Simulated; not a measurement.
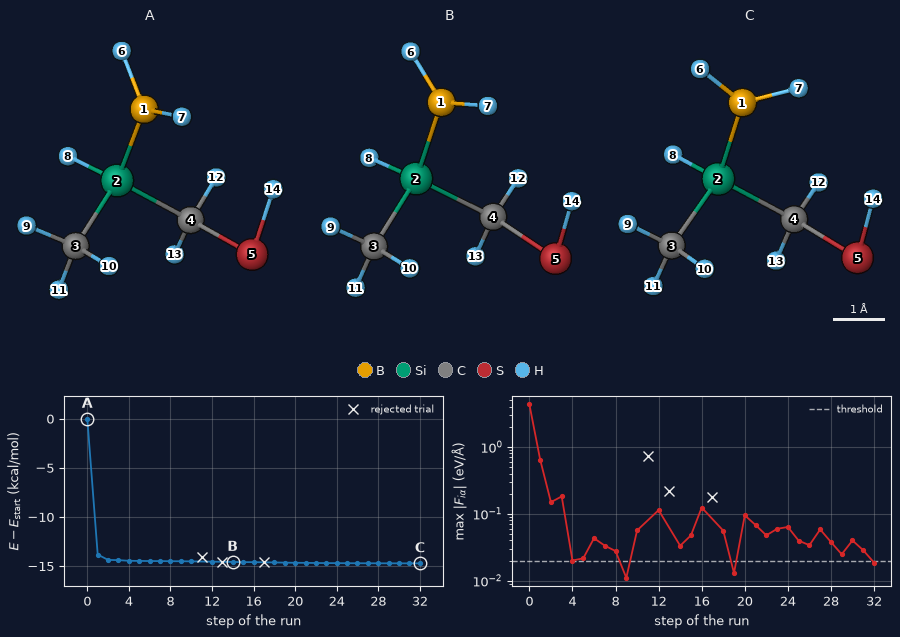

Frames of a relaxation of C₂H₉BSSi, marked on the history of the run. Style: ball-and-stick. Shown at a tilt.

The run prepares the start of a later molecular dynamics calculation, from a guessed geometry.

Theory: RKS B3LYP/STO-3G.

The input:
```yaml
crystal:
  periodic: [false, false, false]
  atoms:
    - { symbol: B, position_ang: [-1.1433, 1.4099, -0.4385] }
    - { symbol: Si, position_ang: [-0.2362, 0.1612, 0.6363] }
    - { symbol: C, position_ang: [1.5468, 0.6149, 0.6818] }
    - { symbol: C, position_ang: [-0.3718, -1.5573, -0.0455] }
    - { symbol: S, position_ang: [0.3002, -1.712, -1.7125] }
    - { symbol: H, position_ang: [-2.0555, 2.1185, 0.0267] }
    - { symbol: H, position_ang: [-0.8754, 1.6031, -1.5818] }
    - { symbol: H, position_ang: [-0.7379, 0.2212, 1.9956] }
    - { symbol: H, position_ang: [1.7, 1.6369, 1.1892] }
    - { symbol: H, position_ang: [1.9976, 0.6215, -0.3093] }
    - { symbol: H, position_ang: [2.1144, -0.1321, 1.331] }
    - { symbol: H, position_ang: [-1.5068, -1.809, -0.0779] }
    - { symbol: H, position_ang: [0.0083, -2.2565, 0.6249] }
    - { symbol: H, position_ang: [-0.7534, -0.9497, -2.291] }
basis:
  gaussian: { orbitals: STO-3G }
hamiltonian:
  xc: b3lyp
relax:
  f_tol: 0.02
  max_steps: 40
scf:
  lower_state_search: "off"
output:
  orbitals: {}
```

Launched with:
```bash
dft run input.yaml --threads 1 --pin off --max-ram 2048MiB --backend cpu --events-out ev --progress --plain --runs-dir out
```

Describe the path.

The energy falls by 14.7 kcal/mol in 29 accepted moves (32 points after the start). The largest force component goes from 4.3 to 0.019 eV/Å. The line search rejected the trial steps at points 11, 13, 17 of the run, counted from 0. The forces were under the threshold at step 9 (counted from 0), but the run went on from there. The atom that moves furthest after the best rigid fit is H7 (0.91 Å). Largest moves by element: H 0.91 Å, B 0.14 Å, S 0.13 Å, C 0.09 Å, Si 0.04 Å. Near-neighbour distances that change, for instance: B1–Si2 1.881 → 1.967 Å, B1–H6 1.245 → 1.174 Å, S5–H14 1.423 → 1.362 Å, C4–H13 1.041 → 1.101 Å. Bond angles that change, for instance: S5–C4–H13 113.7° → 105.6°, Si2–C4–H12 106.4° → 110.0°, C4–Si2–H8 111.0° → 107.6°. Among other motions, groups turn about B1–Si2 by about 55°. The run took 96 s on 1 thread of Arm Neoverse V1, on a shared host, peak memory 0.14 GiB. From step 0 to 14: H atoms move most (0.30 Å), energy −14.6 kcal/mol. From step 14 to 32: H atoms move most (0.63 Å), energy −0.14 kcal/mol.

| step | E − E(0), kcal/mol | largest force component, eV/Å | note |
| --- | --- | --- | --- |
| 0 | 0.00 | 4.3315 |  |
| 1 | -13.81 | 0.6473 |  |
| 2 | -14.36 | 0.1494 |  |
| 3 | -14.38 | 0.1823 |  |
| 4 | -14.45 | 0.0200 |  |
| 5 | -14.46 | 0.0216 |  |
| 6 | -14.47 | 0.0432 |  |
| 7 | -14.48 | 0.0335 |  |
| 8 | -14.49 | 0.0278 |  |
| 9 | -14.49 | 0.0111 |  |
| 10 | -14.50 | 0.0565 |  |
| 11 | -14.09 | 0.7269 | rejected |
| 12 | -14.54 | 0.1137 |  |
| 13 | -14.53 | 0.2185 | rejected |
| 15 | -14.58 | 0.0477 |  |
| 16 | -14.59 | 0.1242 |  |
| 17 | -14.58 | 0.1760 | rejected |
| 18 | -14.61 | 0.0561 |  |
| 19 | -14.63 | 0.0130 |  |
| 20 | -14.65 | 0.0950 |  |
| 22 | -14.67 | 0.0477 |  |
| 23 | -14.68 | 0.0597 |  |
| 24 | -14.68 | 0.0636 |  |
| 25 | -14.69 | 0.0397 |  |
| 26 | -14.69 | 0.0340 |  |
| 27 | -14.70 | 0.0585 |  |
| 29 | -14.70 | 0.0248 |  |
| 30 | -14.70 | 0.0400 |  |
| 31 | -14.71 | 0.0285 |  |
| 32 | -14.71 | 0.0187 |  |

Limits of the set-up: STO-3G is a minimal basis, so the numbers are rough.
